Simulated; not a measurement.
# BiB (model cell, started as layered BN type), mode at q = (0.333, 0.333, 0) of 114.7i cm⁻¹, pattern of space group no. 36: energy from the parent against largest atomic shift, fitted and tested on a withheld row

System: BiB (model cell, started as layered BN type), mode at q = (0.333, 0.333, 0) of 114.7i cm⁻¹, pattern of space group no. 36, 6 B and 6 Bi in the cell. Cell as run: a = 5.333, b = 7.210, c = 7.210 Å, angles 60.0, 90.0, 90.0°, 12 atoms. From the study “BiB (model cell, started as layered BN type): following an unstable mode”.

Method: DFT LDA, scalar-relativistic, plane waves, PAW. Settings shared by all rows: cutoff 420 eV, Methfessel-Paxton occupations, smearing width 0.2 eV. How so shallow a well moves with the k mesh was not tested. Each path keeps the symmetry of its pattern, so a lower phase may lie along a pattern not tried. Spin-orbit coupling is left out, which can matter for the heavy elements here. The starting cell was built on a prototype and not taken from a measurement, so the phase need not exist.

Results; the value marked ? is withheld:

```tsv
largest atomic shift (Å)	energy from the parent (meV/atom)
0	0.00
0.04	-0.17
0.08	-0.52
0.14	-0.70
0.22	?
0.32	13.36
```

Fit the rows given and predict the energy from the parent at largest atomic shift = 0.22 Å.

**Law.** Measured from the parent, where it is zero, the energy is expanded in even powers of the amplitude, as for a mode whose two signs are alike. In symbols, E = c2 u² + c4 u⁴ + c6 u⁶, with energy from the parent in meV/atom.

**Fit.** Least squares on 4 rows gives c2 = -106.121, c4 = 3896.74 and c6 = -15491.1.

```tsv
largest atomic shift (Å)	computed	fit	computed − fit
0.04	-0.17	-0.160	-0.010
0.08	-0.52	-0.524	0.004
0.14	-0.70	-0.700	0.000
0.32	13.36	13.360	0.000
```

The quadratic term is negative, so the parent is unstable along this mode; the fit's minimum lies at u = 0.122 Å, 0.767 meV/atom down.

**Prediction.** At largest atomic shift = 0.22 Å the law predicts 2.236 meV/atom. The computed value is 1.45 meV/atom, 0.786 below the prediction. The row lies between fitted rows, so this is an interpolation.

So the prediction fails: the law follows the fitted rows but not this one.

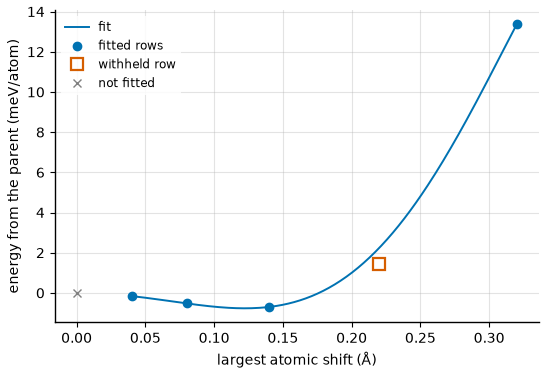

The rows, the fitted law and the withheld row.

Measured cost of this study's runs, whether or not they are used above (LDA, BiB, cutoff 420 eV), all on 4 threads of Intel Xeon 6975P-C (Granite Rapids), shared host:

| run | atoms | k-mesh | q-mesh | runs | wall time |
| --- | --- | --- | --- | --- | --- |
| SCF | 4 | 6×6×4 | – | 1 | 0.44 s |
| cell relaxation | 4 | 12×12×8 | – | 5 | 2.6 to 23 s each |
| DFPT phonons | 4 | 12×12×8 | – | 2 | 33 to 37 s each |
| DFPT phonons | 4 | 12×12×8 | 3×3×2 | 1 | 4.7 min |
| SCF | 4 | 12×12×8 | – | 7 | 1.1 to 1.8 s each |
| SCF | 12 | 8×6×6 | – | 19 | 3.9 to 17 s each |
| cell relaxation | 12 | 8×6×6 | – | 2 | 85 s to 2.8 min each |

[Logs are printed without paths, hosts, clocks, repeated set-up lines and the standing remarks that a program may print on its own settings, such as how far it seeks lower states.]

[Hosts, paths, dates, database ids (printed as entryN), source tags and the programs' standing remarks are cut or masked in the printed files.]
